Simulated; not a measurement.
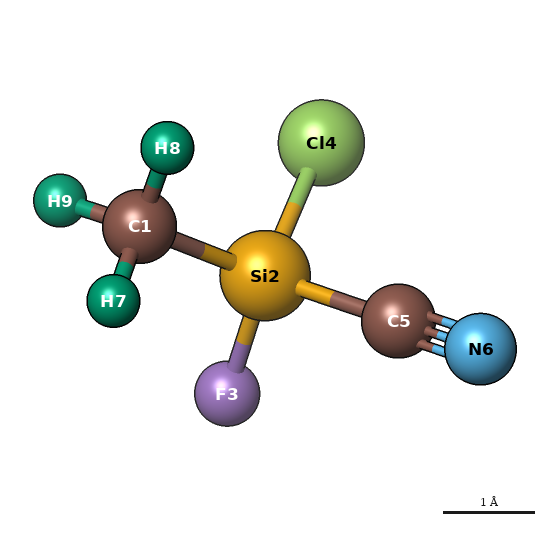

The atoms are numbered. The geometry was computed by an optimisation with PBE-D4/def2-SVP. No frequency run is at hand to confirm it as a minimum.

Which atoms are bonded, and how long are the bonds?

| bond | length (Å) | order |
| --- | --- | --- |
| C1–Si2 | 1.851 | single |
| C1–H7 | 1.109 | single |
| C1–H8 | 1.108 | single |
| C1–H9 | 1.108 | single |
| Si2–F3 | 1.630 | single |
| Si2–Cl4 | 2.057 | single |
| Si2–C5 | 1.858 | single |
| C5–N6 | 1.173 | triple |

Time and hardware: the run behind this (9 atoms in its input) took 10 s on 2 threads of AMD EPYC 7R13. The host was shared with other jobs. The program was a development build.
